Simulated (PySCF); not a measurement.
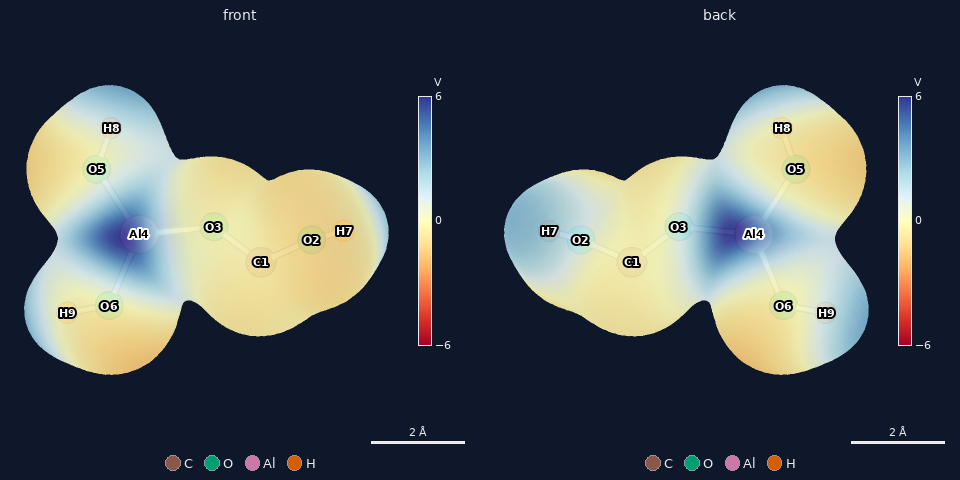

CH3AlO4 (SMILES O[C][O][Al]([OH])[OH]) (triplet). The molecular electrostatic potential painted on the density surface at 0.004 e/bohr³, seen from the front and from behind; the colour scale runs from red (negative) to blue (positive).

Geometry: PBE0-D3(BJ)/def2-SVP.

Theory: UKS B3LYP, IGLO-III on Al C O, pcH-1 on H, non-relativistic, mean-field spin-orbit, GIAO (PySCF).

Input

```
{"job": {"kind": "epr"}, "charge": 0, "multiplicity": 3}
C     -0.775068    -1.711973     0.036731
O     -1.883575    -2.310224     0.475738
O     -0.506641    -0.427996     0.254602
Al     0.582545     0.774331    -0.278624
O      0.367444     2.355100     0.281408
O      1.856098     0.370465    -1.310258
H     -1.729561    -2.718589     1.343864
H     -0.349704     2.640772     0.848615
H      2.482678     1.004917    -1.660646
```

Run with:

```sh
OMP_NUM_THREADS=1 python cluster_run.py task.json out
```

Question: Which sites attract a positive test charge, and which a negative one?

Answer: A positive charge is drawn to the negative regions and a negative charge to the positive ones. The most negative region (about −1.6 V) lies over O6, the most positive (about +5.8 V) over Al4. O6 is a likely acceptor of a hydrogen bond.

Cost: the PySCF run behind this (9 atoms in its input) took 59 s on one thread of Arm Neoverse V2, with a peak memory of 0.84 GiB. The host was shared with other jobs, which can slow a run.
